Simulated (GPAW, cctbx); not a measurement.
# Structure factors of RbAu by PBE, LDA, RPBE and r²SCAN

RbAu (space group Pm3̄m, No. 221), with a = 4.189 Å. The same cell was run with PBE, LDA, RPBE and r²SCAN in GPAW, and the bars show how far three structure factors of the conventional cell lie from those by PBE. The geometry is the one relaxed with PBE. Core electrons are frozen as in free atoms, for r²SCAN as in those by PBE.

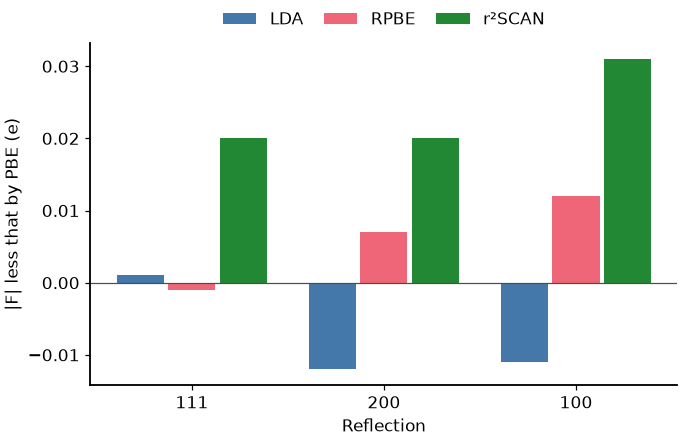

| functional | F(111) (e) | F(200) (e) | F(100) (e) |
| --- | --- | --- | --- |
| PBE | 37.446 | 91.577 | 40.748 |
| LDA | 37.447 | 91.565 | 40.737 |
| RPBE | 37.445 | 91.584 | 40.760 |
| r²SCAN | 37.466 | 91.597 | 40.779 |

The largest difference is 0.031 e, by r²SCAN on 100. For comparison, bonding itself changes |F| of 100 by 0.114 e with PBE, so the functional matters on that scale. The structure is taken as given: this run doesn't tell whether it is the form that the compound takes at room conditions.

Values given without a source come from calculations.

Wall times of the underlying runs (RbAu), on shared hosts:

| program | run | level | atoms | k-mesh | cutoff | hardware | runs | wall time |
| --- | --- | --- | --- | --- | --- | --- | --- | --- |
| GPAW | SCF and density | PBE | 2 | 6×6×6 | 450 eV | 4 MPI ranks of Arm Neoverse V2 | 1 | 5.1 s |
| GPAW | SCF and density | LDA | 2 | 6×6×6 | 450 eV | 4 MPI ranks of Arm Neoverse V2 | 1 | 4.9 s |
| cctbx | structure factors | – | – | – | – | 1 thread of Arm Neoverse V2 | 3 | 0.27 to 0.29 s each |
| GPAW | SCF and density | RPBE | 2 | 6×6×6 | 450 eV | 4 MPI ranks of Arm Neoverse V2 | 1 | 5.2 s |
| GPAW | SCF and density | r2SCAN | 2 | 6×6×6 | 450 eV | 4 MPI ranks of Arm Neoverse V2 | 1 | 11 s |

Each time is that of one step. Some steps read the files of earlier runs, which need not all be listed here.
